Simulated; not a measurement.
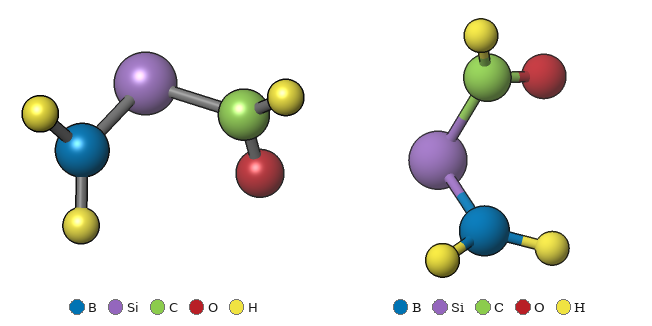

The same structure drawn twice, from different directions.

Description:

The molecule is CH₃BOSi. The point group is C1. Coordination, clear cases only: 1 B trigonal planar; 1 Si bent.

More results for the same structure follow; atom numbers are the same in all pictures, views and colours differ. Computed geometry: PBE0-D4/def2-TZVP optimisation. No frequency run is at hand to confirm it as a minimum.

### Shape

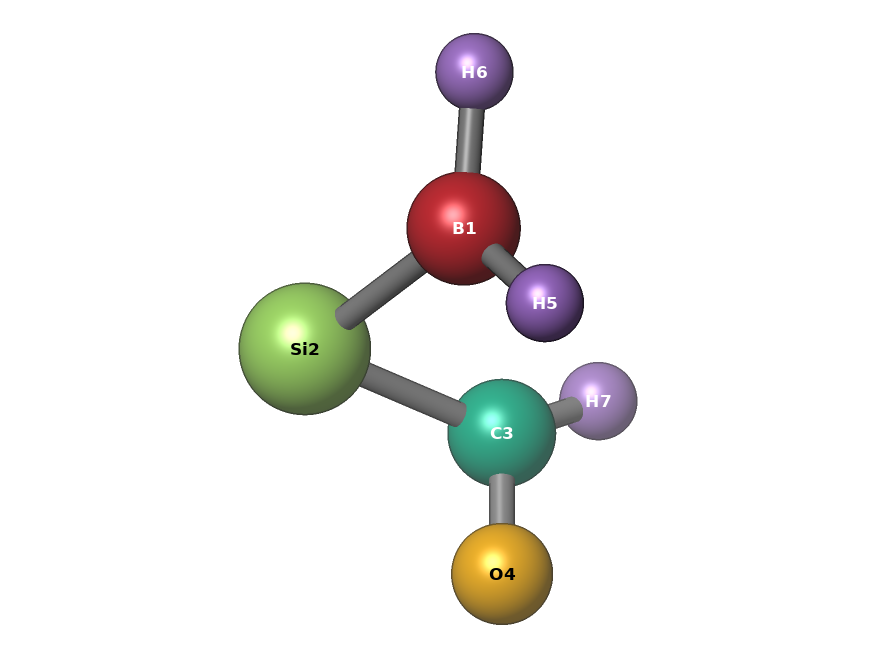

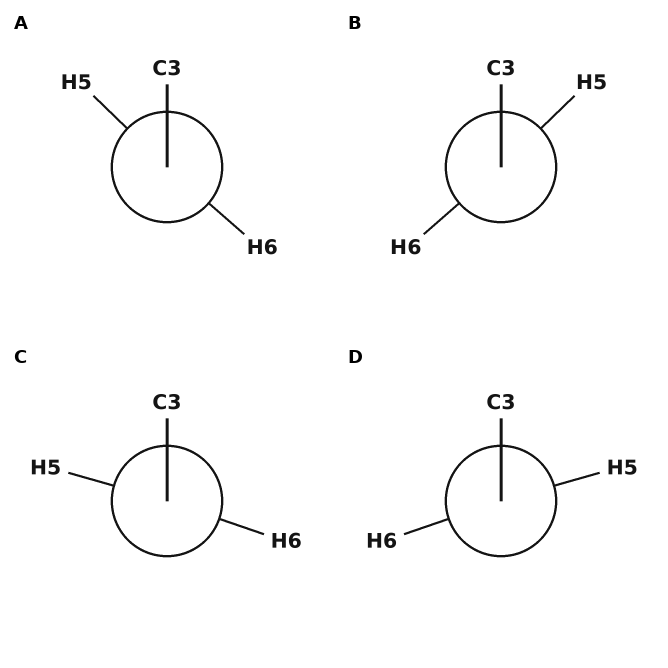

Depth is shown by fading: the farther an atom, the more it takes the colour of the background. Bonds that would overlap in a projection are set slightly apart. No frequency run is at hand to confirm it as a minimum.

Which Newman projection shows the view along Si2–B1, with Si2 in front?

Answer. C. The torsion angle C3–Si2–B1–H5 is −74°, synclinal (gauche).

### Charges

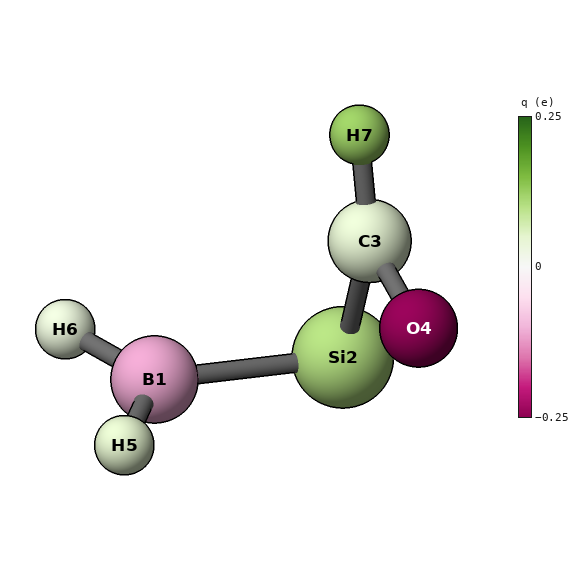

Atoms are coloured by their Mulliken charges. No frequency run is at hand to confirm it as a minimum. Level of theory: RKS PBE0-D4/def2-TZVP.

List the Mulliken charges.

```
atom  value (e)
  B1      −0.11
 Si2       0.10
  C3       0.04
  O4      −0.24
  H5       0.05
  H6       0.03
  H7       0.12
```

### Electronic properties

No frequency run is at hand to confirm it as a minimum. Method: RKS PBE0-D4/def2-TZVPP.

What is the LUMO energy (Kohn–Sham orbital)?

Answer. −2.52 eV.

What is the dispersion correction?

Answer. −11.6 kJ/mol.

Estimate the HOMO energy (Kohn–Sham orbital).

Answer. −6.74 eV.

### Dipole moment

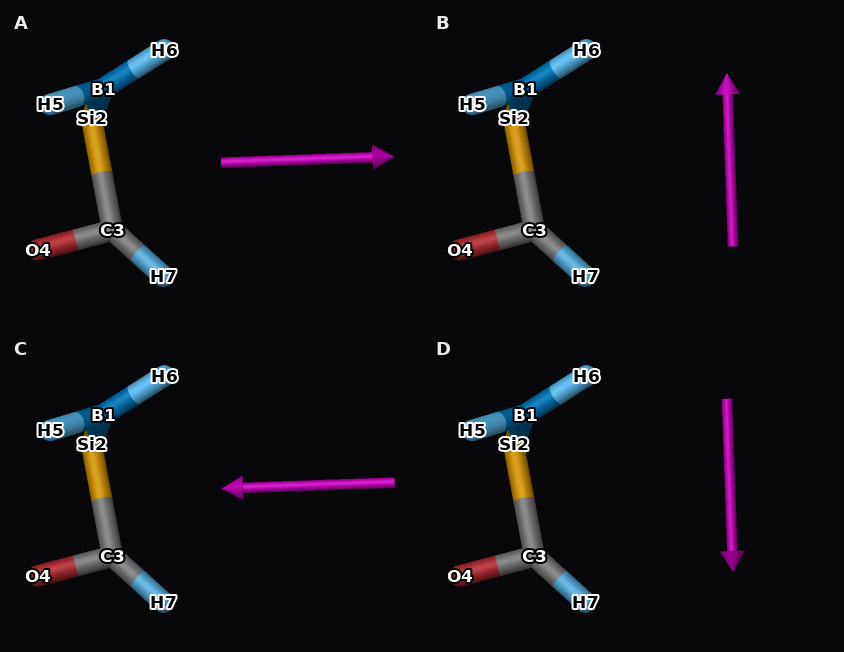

The same molecule four times, each with an arrow. No frequency run is at hand to confirm it as a minimum. Properties computed with RKS PBE0-D4/def2-TZVP.

Which arrow points along the dipole moment, from the negative to the positive end?

Answer. A. The dipole moment is 1.90 D; it points from the side of O4 to the side of H6 (the outermost atoms at the two ends).

Mulliken values depend strongly on the basis set and can even reverse the polarity of a bond.

Wall times with 7 atoms in the input: PBE0-D4/def2-TZVPP, 3 s; PBE0-D4/def2-TZVP, 36 s. They ran on 2 threads of Arm Neoverse V1. Launch command: `dft run in.yaml --threads 2 --pin off --events-out ev --progress --plain --max-ram 4352MiB`. The times give a sense of scale, and aren't a controlled comparison. The hosts were shared with other jobs. The program was a development build.
